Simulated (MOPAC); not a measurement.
# C2H6BFS (SMILES CSB(C)F) at PM6-DH+, part 2 of 2

MOPAC 23.2.5. The steps go on from the part before.

### Step 3. The doublet cation: a geometry optimisation at PM6-DH+

Contents of run.mop:

```
PM6-DH+ DISP DOUBLET CHARGE=1 UHF CYCLES=300 GNORM=0.05 THREADS=1 AUX(PRECISION=6)
PM6-DH+ optimise

C -0.417158 1 1.320923 1 1.119166 1
S -0.525055 1 1.445671 1 -0.676809 1
B 0.011732 1 -0.158543 1 -1.273567 1
C 0.451572 1 -1.381055 1 -0.397303 1
F -0.006479 1 -0.240615 1 -2.603957 1
H -0.831315 1 2.246463 1 1.544665 1
H 0.618925 1 1.226748 1 1.462816 1
H -0.997429 1 0.480470 1 1.515060 1
H 0.917151 1 -2.161265 1 -1.005336 1
H 1.162584 1 -1.080025 1 0.373968 1
H -0.424880 1 -1.814106 1 0.092946 1
```

Started as:

```sh
$ mopac run.mop
```

run.out:

```text
MOPAC v23.2.5
PM6-DH+ CALCULATION RESULTS

 *  PM6-DH+    - CORRECT DISPERSION AND HYDROGEN BOND TERMS USING PM6-DH+
 *  DOUBLET    - SPIN STATE DEFINED AS A DOUBLET
 *  UHF        - UNRESTRICTED HARTREE-FOCK CALCULATION
 *
 *
 *
 *                 CHARGE ON SYSTEM = +1
 *
 *
 *
 *  THREADS=1  - MULTI-THREADING NOT USED
 *  CYCLES=    - DO A MAXIMUM OF 300 STEPS
 *  GNORM      - EXIT WHEN GRADIENT NORM DROPS BELOW 0.050
 *  AUX        - OUTPUT AUXILIARY INFORMATION
 *  DISP       - PRINT DISPERSION AND HYDROGEN BOND ENERGIES
PM6-DH+ DISP DOUBLET CHARGE=1 UHF CYCLES=300 GNORM=0.05 THREADS=1 AUX(PRECISION=6)
 PM6-DH+ optimise

   ATOM   CHEMICAL          X               Y               Z
  NUMBER   SYMBOL      (ANGSTROMS)     (ANGSTROMS)     (ANGSTROMS)

     1       C         -0.41715800  *   1.32092300  *   1.11916600  *
     2       S         -0.52505500  *   1.44567100  *  -0.67680900  *
     3       B          0.01173200  *  -0.15854300  *  -1.27356700  *
     4       C          0.45157200  *  -1.38105500  *  -0.39730300  *
     5       F         -0.00647900  *  -0.24061500  *  -2.60395700  *
     6       H         -0.83131500  *   2.24646300  *   1.54466500  *
     7       H          0.61892500  *   1.22674800  *   1.46281600  *
     8       H         -0.99742900  *   0.48047000  *   1.51506000  *
     9       H          0.91715100  *  -2.16126500  *  -1.00533600  *
    10       H          1.16258400  *  -1.08002500  *   0.37396800  *
    11       H         -0.42488000  *  -1.81410600  *   0.09294600  *

          CARTESIAN COORDINATES

    NO.       ATOM           X           Y           Z

     1         C         -0.4172      1.3209      1.1192
     2         S         -0.5251      1.4457     -0.6768
     3         B          0.0117     -0.1585     -1.2736
     4         C          0.4516     -1.3811     -0.3973
     5         F         -0.0065     -0.2406     -2.6040
     6         H         -0.8313      2.2465      1.5447
     7         H          0.6189      1.2267      1.4628
     8         H         -0.9974      0.4805      1.5151
     9         H          0.9172     -2.1613     -1.0053
    10         H          1.1626     -1.0800      0.3740
    11         H         -0.4249     -1.8141      0.0929

 "Third-Generation Hydrogen-Bonding Corrections for Semiempirical QM Methods and Force Fields"

           Empirical Formula: C2 H6 S B F  =    11 atoms

      MOLECULAR POINT GROUP   :   C1

 DOUBLET STATE CALCULATION

          UHF CALCULATION, NO. OF ALPHA ELECTRONS =   15
                           NO. OF BETA  ELECTRONS =   14

          Geometry optimization using EF

          DIAGONAL MATRIX USED AS START HESSIAN

 CYCLE:     1 TIME:   0.023 TIME LEFT:  2.00D  GRAD.:   105.037 HEAT:  88.35569
 CYCLE:     2 TIME:   0.016 TIME LEFT:  2.00D  GRAD.:    45.161 HEAT:  84.11885
 CYCLE:     3 TIME:   0.016 TIME LEFT:  2.00D  GRAD.:    22.121 HEAT:  83.64502
 CYCLE:     4 TIME:   0.008 TIME LEFT:  2.00D  GRAD.:    20.989 HEAT:  83.42476
 CYCLE:     5 TIME:   0.000 TIME LEFT:  2.00D  GRAD.:    16.119 HEAT:  83.22071
 CYCLE:     6 TIME:   0.016 TIME LEFT:  2.00D  GRAD.:    10.448 HEAT:  83.11228
 CYCLE:     7 TIME:   0.000 TIME LEFT:  2.00D  GRAD.:     5.847 HEAT:  83.04588
 CYCLE:     8 TIME:   0.008 TIME LEFT:  2.00D  GRAD.:     8.144 HEAT:  83.02980
 CYCLE:     9 TIME:   0.008 TIME LEFT:  2.00D  GRAD.:     4.768 HEAT:  82.99850
 CYCLE:    10 TIME:   0.000 TIME LEFT:  2.00D  GRAD.:     4.134 HEAT:  82.98260
[... 158 lines of further cycles ...]
 CYCLE:   169 TIME:   0.016 TIME LEFT:  2.00D  GRAD.:     3.348 HEAT:  80.94075
 CYCLE:   170 TIME:   0.016 TIME LEFT:  2.00D  GRAD.:     3.304 HEAT:  80.93765
 CYCLE:   171 TIME:   0.016 TIME LEFT:  2.00D  GRAD.:     4.370 HEAT:  80.93945
 CYCLE:   172 TIME:   0.008 TIME LEFT:  2.00D  GRAD.:     0.584 HEAT:  80.93394
 CYCLE:   173 TIME:   0.000 TIME LEFT:  2.00D  GRAD.:     1.161 HEAT:  80.93236
 CYCLE:   174 TIME:   0.008 TIME LEFT:  2.00D  GRAD.:     0.527 HEAT:  80.93138
 CYCLE:   175 TIME:   0.008 TIME LEFT:  2.00D  GRAD.:     1.578 HEAT:  80.93079
 CYCLE:   176 TIME:   0.008 TIME LEFT:  2.00D  GRAD.:     0.333 HEAT:  80.93017
 CYCLE:   177 TIME:   0.000 TIME LEFT:  2.00D  GRAD.:     0.171 HEAT:  80.93007
 CYCLE:   178 TIME:   0.008 TIME LEFT:  2.00D  GRAD.:     0.230 HEAT:  80.92983

 HEAT OF FORMATION IS ESSENTIALLY STATIONARY

 -------------------------------------------------------------------------------
 PM6-DH+ DISP DOUBLET CHARGE=1 UHF CYCLES=300 GNORM=0.05 THREADS=1 AUX(PRECISION=6)
 PM6-DH+ optimise

     GEOMETRY OPTIMISED USING EIGENVECTOR FOLLOWING (EF).
     SCF FIELD WAS ACHIEVED

                              PM6-DH+ CALCULATION

          FINAL HEAT OF FORMATION =         80.92982 KCAL/MOL =     338.61039 KJ/MOL

          TOTAL ENERGY            =     -23562.07400 KCAL/MOL = ELECTRONIC ENERGY + CORE-CORE REPULSION
          ENERGY OF ATOMS         =      23643.57271 KCAL/MOL
                              SUM =         81.49871 KCAL/MOL
          DISPERSION ENERGY       =         -0.56889 KCAL/MOL
                              SUM =         80.92982 KCAL/MOL = FINAL HEAT OF FORMATION

          TOTAL ENERGY            =      -1021.74823 EV
          ELECTRONIC ENERGY       =      -3042.79683 EV
          CORE-CORE REPULSION     =       2021.04859 EV
          COSMO AREA              =        127.04 SQUARE ANGSTROMS
          COSMO VOLUME            =        114.50 CUBIC ANGSTROMS

          GRADIENT NORM           =          0.23020          =       0.06941 PER ATOM
          IONIZATION POTENTIAL    =         15.190993 EV
          ALPHA SOMO LUMO (EV)    =        -15.535 -5.760
          BETA  SOMO LUMO (EV)    =        -15.191 -7.784
          NO. OF ALPHA ELECTRONS  =         15
          NO. OF BETA  ELECTRONS  =         14
          MOLECULAR WEIGHT        =         91.9378         POINT GROUP:  C1

          MOLECULAR DIMENSIONS (Angstroms)

            Atom       Atom       Distance
            H     9    H     7     5.91104
            H    10    F     5     3.30299
            S     2    H    11     2.15880

          SCF CALCULATIONS        =        214

          WALL-CLOCK TIME         =      1.336 SECONDS
          COMPUTATION TIME        =      1.132 SECONDS

   ATOM   CHEMICAL          X               Y               Z
  NUMBER   SYMBOL      (ANGSTROMS)     (ANGSTROMS)     (ANGSTROMS)

     1       C         -0.97063197  *   1.75832833  *   0.66994068  *
     2       S          0.47815291  *   1.15608088  *  -0.03093671  *
     3       B          0.03220514  *  -0.35076694  *  -1.07083266  *
     4       C          0.90666086  *  -1.60061515  *  -0.92109589  *
     5       F         -0.98619544  *  -0.12918620  *  -1.86223715  *
     6       H         -1.68996707  *   2.20859902  *  -0.06013552  *
     7       H         -0.77720637  *   2.57958630  *   1.40357843  *
     8       H         -1.59440702  *   1.02401362  *   1.22898001  *
     9       H          1.41611491  *  -1.81887986  *  -1.88019894  *
    10       H          1.68125366  *  -1.57833637  *  -0.14782463  *
    11       H          0.27735588  *  -2.48970754  *  -0.72820713  *

                             CARTESIAN COORDINATES

   1    C       -0.970631972     1.758328330     0.669940678
   2    S        0.478152913     1.156080883    -0.030936714
   3    B        0.032205135    -0.350766943    -1.070832660
   4    C        0.906660862    -1.600615148    -0.921095893
   5    F       -0.986195442    -0.129186201    -1.862237150
   6    H       -1.689967070     2.208599023    -0.060135517
   7    H       -0.777206370     2.579586300     1.403578428
   8    H       -1.594407021     1.024013622     1.228980014
   9    H        1.416114906    -1.818879865    -1.880198936
  10    H        1.681253658    -1.578336374    -0.147824629
  11    H        0.277355879    -2.489707537    -0.728207126

           Empirical Formula: C2 H6 S B F  =    11 atoms

      MOLECULAR POINT GROUP   :   C1

          ALPHA EIGENVALUES
 -46.41588 -35.78738 -29.63456 -28.30212 -22.82211 -21.55118 -21.10369 -20.24355
 -19.88853 -19.43118 -18.29274 -18.16466 -17.75808 -15.70946 -15.53461  -5.75995
  -5.35807  -4.46375  -3.82679  -3.79887  -3.68164  -3.47684  -2.69702  -1.70605
  -0.35113  -0.20131  -0.09065   0.94361   1.10245   1.23127   2.35455

           BETA EIGENVALUES
 -46.40655 -33.14528 -29.59180 -26.98495 -22.69264 -21.50724 -21.08645 -20.09102
 -19.55801 -19.34652 -18.24931 -18.14481 -17.38727 -15.19099  -7.78356  -5.43511
  -5.34791  -4.55204  -4.14775  -3.65468  -3.61303  -3.42009  -2.52788  -1.67701
  -0.36037  -0.12746  -0.05677   0.96991   1.10436   1.23192   2.35580

              NET ATOMIC CHARGES AND DIPOLE CONTRIBUTIONS

  ATOM NO.   TYPE          CHARGE      No. of ELECS.   s-Pop       p-Pop       d-Pop
    1          C          -0.699348        4.6993     1.11070     3.58865
    2          S           0.513577        5.4864     1.89073     3.41492     0.18078
    3          B           0.648470        2.3515     0.98434     1.36719
    4          C          -0.687559        4.6876     1.10390     3.58366
    5          F          -0.221701        7.2217     1.94730     5.27440
    6          H           0.265930        0.7341     0.73407
    7          H           0.261055        0.7389     0.73895
    8          H           0.255187        0.7448     0.74481
    9          H           0.230760        0.7692     0.76924
   10          H           0.205455        0.7945     0.79455
   11          H           0.228174        0.7718     0.77183
 DIPOLE           X         Y         Z       TOTAL
 POINT-CHG.     1.278     0.580     2.197     2.606
 HYBRID        -0.712     0.525     0.275     0.926
 SUM            0.565     1.105     2.472     2.766

          ATOMIC ORBITAL ELECTRON POPULATIONS

     Atom    s        px        py        pz      x^2-y^2     xz        z^2       yz        xy
    1  C   1.11070   1.11162   1.24437   1.23266
    2  S   1.89073   1.17373   1.15973   1.08146   0.04654   0.02663   0.01329   0.07271   0.02160
    3  B   0.98434   0.44701   0.55208   0.36811
    4  C   1.10390   1.19444   1.16114   1.22808
    5  F   1.94730   1.60970   1.93426   1.73045
    6  H   0.73407
    7  H   0.73895
    8  H   0.74481
    9  H   0.76924
   10  H   0.79455
   11  H   0.77183

                    (SZ)    =    0.500000
                    (S**2)  =    0.768266

          ATOMIC ORBITAL SPIN POPULATIONS

    Atom   Total    s     px     py     pz   x^2-y^2  xz     z^2    yz     xy
         Atomic
    1  C -0.0004 -0.002 -0.010  0.006  0.006
    2  S  0.9715  0.029  0.009  0.374  0.593 -0.010  0.001  0.004 -0.026 -0.002
    3  B -0.0262 -0.005  0.004 -0.020 -0.006
    4  C  0.0013  0.001  0.001 -0.003  0.002
    5  F  0.0034  0.000  0.007 -0.001 -0.002
    6  H  0.0267  0.027
    7  H  0.0033  0.003
    8  H  0.0192  0.019
    9  H  0.0020  0.002
   10  H -0.0001 -0.000
   11  H -0.0009 -0.001

 *                    *
 * JOB ENDED NORMALLY *
 *                    *

 TOTAL JOB TIME:             1.34 SECONDS

 == MOPAC DONE ==
```

Run time: 1.6 s. Hardware: 1 thread of Arm Neoverse N1, shared host.

Steps, from the record of the run:

```
step  energy from the first frame kept (eV)  largest force (eV/Å)
   0                                 0.0000                2.9234
   8                                -0.2323                0.1292
  16                                -0.2372                0.0369
  24                                -0.2380                0.0101
  32                                -0.2398                0.1662
  40                                -0.2421                0.0139
  48                                -0.2424                0.0158
  56                                -0.2514                0.0575
  64                                -0.2709                0.0585
  72                                -0.2905                0.1737
  80                                -0.3057                0.1791
  88                                -0.3133                0.1506
  96                                -0.3188                0.0531
 104                                -0.3208                0.0301
 112                                -0.3212                0.0278
 120                                -0.3213                0.0379
 128                                -0.3213                0.0418
 136                                -0.3215                0.0120
 144                                -0.3217                0.0119
 152                                -0.3220                0.0206
 160                                -0.3221                0.0043
 168                                -0.3215                0.0736
 176                                -0.3220                0.0036
 177                                -0.3220                0.0062
```

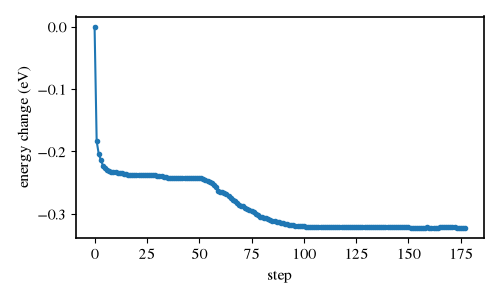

Energy along the run.

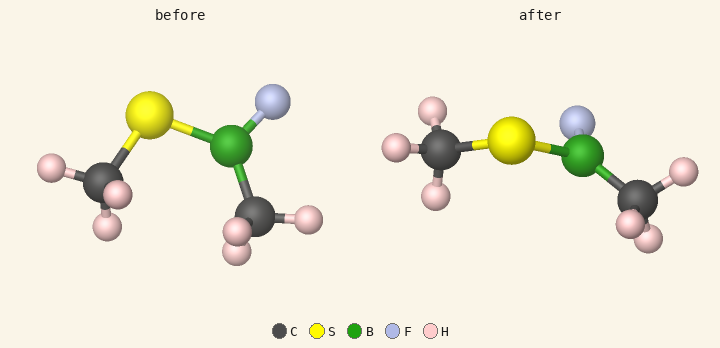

Before and after, at one scale.

After the run. Bond lengths: C1–S2 1.718 Å, S2–B3 1.884 Å, B3–C4 1.533 Å, B3–F5 1.309 Å, C1–H6 1.119 Å, C1–H7 1.118 Å, C1–H8 1.114 Å, C4–H9 1.108 Å, C4–H10 1.095 Å, C4–H11 1.106 Å. Some angles: C1–S2–B3 107.8°, S2–B3–C4 117.6°, S2–B3–F5 112.5°, C4–B3–F5 129.9°, S2–C1–H6 114.6°, S2–C1–H7 112.3°, S2–C1–H8 116.5°, B3–C4–H9 109.8°, B3–C4–H10 117.1°, B3–C4–H11 110.4°.

### Step 4. What came out

The summary covers parts 1 to 2.

Level: PM6-DH+.

| quantity | value |
| --- | --- |
| run 1, PM6-DH+: total energy at the end | -37.86280 Eh |
| run 1, PM6-DH+: dipole moment | 3.18 D |
| run 1, PM6-DH+: HOMO energy | -9.22 eV |
| run 1, PM6-DH+: LUMO energy | 0.27 eV |
| run 1, PM6-DH+: HOMO–LUMO gap | 9.49 eV |
| run 1, PM6-DH+: dispersion energy | -2.33 kJ/mol |
| run 1, PM6-DH+: heat of formation | -116.2 kcal/mol |
| doublet cation: total energy at the end | -37.54855 Eh |
| doublet cation: HOMO energy (over α and β) | -15.19 eV |
| doublet cation: LUMO energy (over α and β) | -7.78 eV |
| doublet cation: dispersion energy | -2.38 kJ/mol |
| doublet cation: heat of formation | 80.9 kcal/mol |
| doublet cation: ⟨S²⟩ | 0.768 |
| adiabatic ionisation energy (to the doublet cation, no zero-point term) | 8.551 eV |

The adiabatic ionisation energy (to the doublet cation, no zero-point term) is 8.55 eV (197 kcal/mol). The optimisation (run 1, PM6-DH+) took 81 steps and changed the energy by -0.051 eV. The optimisation (doublet cation) took 177 steps and changed the energy by -0.322 eV.
